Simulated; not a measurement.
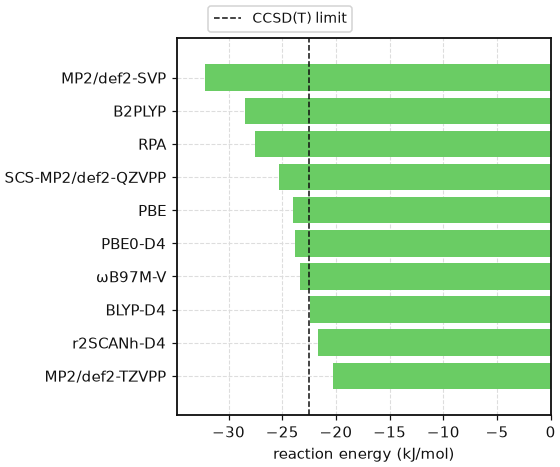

Electronic reaction energy of C₂H₈AlGa ([CH3][AlH][CH2][GaH2]) + H₂ ([H][H]) → CH₆AlGa ([AlH2][CH2][GaH2]) + CH₄ (C) (SMILES in brackets) at several levels (functionals in def2-TZVPP unless a basis is named), isolated molecules at PBE0-D4 triple-zeta geometries, minima by their frequencies, no zero-point or thermal terms. The line is frozen-core CCSD(T) at the basis limit (MP2 extrapolated from triple and quadruple zeta, plus CCSD(T) less MP2 in a smaller set). B2PLYP and RPA hold a correlation term that converges slowly with the basis, so part of the distance to the limit is basis error. No dispersion term is added to B2PLYP and PBE. The distance of MP2/def2-SVP, SCS-MP2/def2-QZVPP and MP2/def2-TZVPP to the limit includes basis error.

**What range do the values span, the line included?**

From −32.2 kJ/mol (MP2/def2-SVP) to −20.2 kJ/mol (MP2/def2-TZVPP).

**Which level comes closest to the line (CCSD(T) limit), and which misses most?**

Closest BLYP-D4 (−22.4 kJ/mol), against −22.5 kJ/mol; farthest MP2/def2-SVP (−32.2 kJ/mol).

Caveats: no scalar relativity up to krypton; outer-core shells are correlated without core-valence functions, which makes the correlated values less sure; one conformer of each flexible molecule.
